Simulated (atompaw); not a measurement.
Pseudopotential generation, with input and output: Sc

System: scandium (Sc, Z = 21), core [Ne], reference valence 3s2 3p6 3d2 4s1 4p0, valence charge 11.
Method: PAW (atompaw) potential, PBEsol, scalar-relativistic, made with atompaw 4.2.0.5.

## Input file
```
Sc 21
GGA-PBESOL scalarrelativistic loggrid 1500 logderivrange -6 5 276
4 4 3 0 0 0
4 0 1
4 1 0
3 2 2
0 0 0
c
c
v
v
c
v
v
v
2
2.60 2.50 2.15 2.45
n
n
y
0.45
n
custom polynom vanderbiltortho gaussian
3 0 troulliermartins
1.50
2.15
1.75
1.90
2.60
2.60
```

The lines that ask for output files, and the closing END, are left off the end of the input.

Launched with:
```bash
atompaw < Sc.input > Sc.log
```

## Output
```
 Completed calculations for Sc (AE)

 Exchange-correlation type: GGA, Perdew-Burke-Ernzerhof modified (PBEsol)

 Radial integration grid is logarithmic
 r0 =   3.8866614E-04 h =   8.1619889E-03   n =      1500 rmax =   8.0000000E+01

 Scalar relativistic calculation

 AEatom converged in  61 iterations
   nz     =  21.00
   delta  =       7.213884877444E-15

 All Electron Orbital energies:
  n  l      occupancy      energy
  1  0      2.0000000E+00 -3.2257459E+02
  2  0      2.0000000E+00 -3.4570758E+01
  3  0      2.0000000E+00 -3.8200085E+00
  4  0      1.0000000E+00 -2.6162909E-01
  2  1      6.0000000E+00 -2.8274708E+01
  3  1      6.0000000E+00 -2.2639008E+00
  4  1      0.0000000E+00 -8.5531572E-02
  3  2      2.0000000E+00 -1.0039291E-01

 Total energy
   Total                    :    -1526.16871059880123

 ---
 Completed calculations for Sc (SC)

 Exchange-correlation type: GGA, Perdew-Burke-Ernzerhof modified (PBEsol)

 Radial integration grid is logarithmic
 r0 =   3.8866614E-04 h =   8.1619889E-03   n =      1500 rmax =   8.0000000E+01

 Scalar relativistic calculation

 SCatom converged in   4 iterations
   nz     =  21.00
   delta  =       5.498167364155E-16

 Valence Electron Orbital energies:
  n  l      occupancy      energy
   3  0      2.0000000E+00 -3.8200085E+00
   4  0      1.0000000E+00 -2.6162909E-01
   3  1      6.0000000E+00 -2.2639008E+00
   4  1      0.0000000E+00 -8.5531572E-02
   3  2      2.0000000E+00 -1.0039291E-01

 Total energy
   Total                    :    -1526.16871059658456
   Valence                  :     -154.64971454431253

 PAW parameters:
       lmax =            2
         rc =    2.6169503297723899
        irc =         1081
   rc_shape =    2.5122870477670824
    rc_vloc =    2.1513375647043635
    rc_core =    2.4515088965935976
   Vloc: Norm-conserving Troullier-Martins with l= 3;e=   0.0000E+00
   Projector type: polynomial pseudization + Vanderbilt ortho.
   Gaussian compensation charge shape with gausstol =   1.0000E-04

 Number of basis functions     6
 No.   n  nodes  l      Energy         Cp coeff         Occ
  1    3    2    0   -0.3820009E+01  0.1032488E+01  0.2000000E+01
  2    4    3    0   -0.2616291E+00  0.2280757E+02  0.1000000E+01
  3    3    1    1   -0.2263901E+01  0.6594592E+01  0.6000000E+01
  4    4    2    1   -0.8553157E-01  0.2898757E+03  0.0000000E+00
  5    3    0    2   -0.1003929E+00 -0.4320206E+02  0.2000000E+01
  6  999    1    2    0.4500000E+00 -0.9715880E+00  0.0000000E+00

 Eigenvalues of overlap operator (in the basis of projectors):
    1        2.15127466E-01
    2        5.59516352E-01
    3        1.58818936E+00
    4        1.25505519E+02
    5        1.41541371E+03
    6        1.71105583E+03

 Orbital leakage outside PAW augmentation regions
   orb  is_core?  %out_of_sphere
   1 0    T           0.00
   2 0    T           0.00
   3 0    F           0.34
   4 0    F          82.31
   2 1    T           0.00
   3 1    F           1.25
   4 1    F          94.63
   3 2    F          32.76

 Summary of PAW energies
   Total valence energy     :   -154.64989004275316
   Smooth energy            :     17.76731319210138
   One center               :   -172.41720323485453
   Smooth kinetic           :     25.32069443099087
   Vloc energy              :     -6.07190005469371
   Smooth exch-corr         :     -9.88147735898577
   One-center xc            :    -66.21793042398734
```

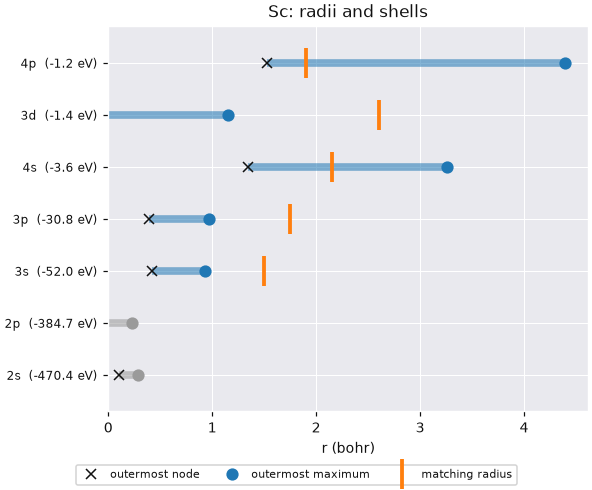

*Outer shells of the all-electron reference atom: each bar runs from the outermost node (or the nucleus) to the outermost maximum of u(r); the tick is the radius chosen for the pseudo-wave. Shells without a tick have no pseudo-wave of their own. Levels, nodes and maxima are from ld1.x, scalar-relativistic.*

- Radii against the shells: 3s: 1.50 bohr, outside the maximum; 3p: 1.75 bohr, outside the maximum; 4s: 2.15 bohr, between node and maximum; 3d: 2.60 bohr, outside the maximum; 4p: 1.90 bohr, between node and maximum.

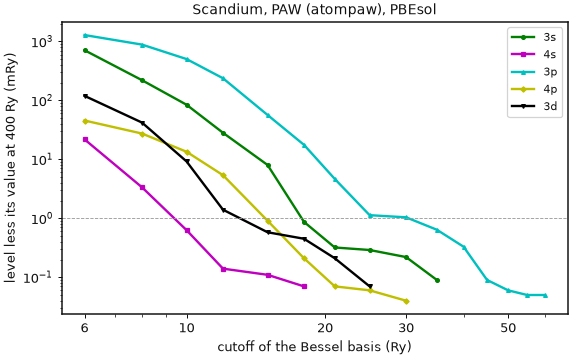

*The pseudo-atom Hamiltonian at the reference potential is diagonalised in spherical Bessel functions (20 bohr box) up to the cutoff. Curves: distance of each valence level from its value at 400 Ry.*

- Hardest occupied shell: 3p: its level needs 35 Ry to come within 1 mRy, against 18 Ry for 3s.
- Cutoffs from which each level stays within 1 mRy: 3s: 18 Ry; 4s: 10 Ry; 3p: 35 Ry; 4p: 15 Ry; 3d: 15 Ry.
- Cutoffs for 10 and 1 mRy in the occupation-weighted sum of levels: 25 Ry and 45 Ry, on the ladder of cutoffs that was run.

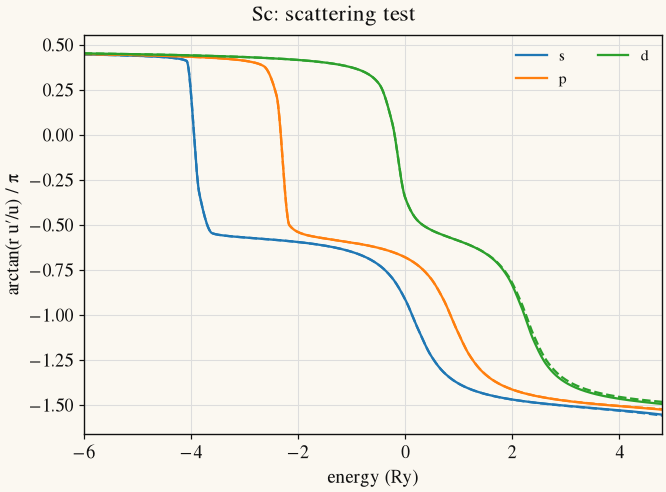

*Unwrapped phase arctan(r u′/u) in units of π against energy, all-electron (solid) and pseudo (dashed); the pseudo phase is matched to the all-electron one at the reference energy. Here u = r R(r). A near-vertical step is a level narrower than the spacing of the points behind the curves.*

- Range over which the phases agree within 0.05 rad: s: over the whole range drawn; p: over the whole range drawn; d: up to about 2.0 Ry.
- Ghost states: the plot shows none: the two phases stay within 0.10 rad of each other in all channels drawn. The separate test gives: no ghost state below the valence levels in the s, p, d, f channels.
- First channel to depart above its reference energy: the d channel: its phase error passes 0.05 rad 2.1 Ry above its reference energy, while s stays within 0.05 rad to the top of the range.

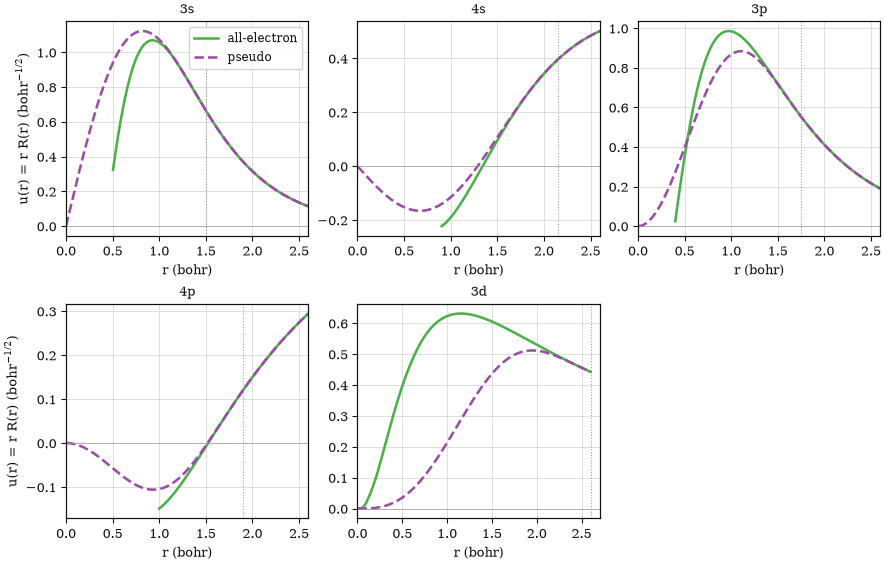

*Partial waves u(r) = r R(r), all-electron (solid) and pseudo (dashed). Dotted lines mark the matching radii. The innermost oscillations of some all-electron curves aren't drawn.*

Pseudo-waves: 3s has no node; 4s has a node at about 1.3 bohr; 3p has no node; 4p has a node at about 1.5 bohr; 3d has no node. A node in 4s and 4p is allowed, since a lower shell of the same l is also in the valence.

## Results in brief

- outcome: generated
- cutoffs needed: 25 Ry and 45 Ry (the cutoffs, on a coarse ladder, from which the occupation-weighted sum of valence levels, in a spherical-Bessel basis at the reference potential, stays within 10 and 1 mRy of its value at 400 Ry); ghost states and empty shells don't enter this sum
- ghost test: no ghost state below the valence levels in the s, p, d, f channels (spherical-Bessel basis up to 400 Ry, 20 bohr box)
- lowest eigenvalue of the overlap operator S in a Bessel basis (separate test): 0.62 (s channel)
- overlap eigenvalues printed by atompaw (projector basis): 0.215, 0.56, 1.59, 126, 1.42e+03, 1.71e+03
- share of each valence orbital outside the PAW sphere: 3s 0 %, 4s 82 %, 3p 1 %, 4p 95 %, 3d 33 %
- range over which the phases arctan(r u′/u) at the test radius agree within 0.05 rad (a looser test near the poles than one of phase shifts): s: over the whole range computed; p: over the whole range computed; d: up to about 2.0 Ry
- valence energy, all-electron and PAW: −154.6497 and −154.6499 Ry
- hardware: 1 CPU thread, shared host
- wall time: 14 s
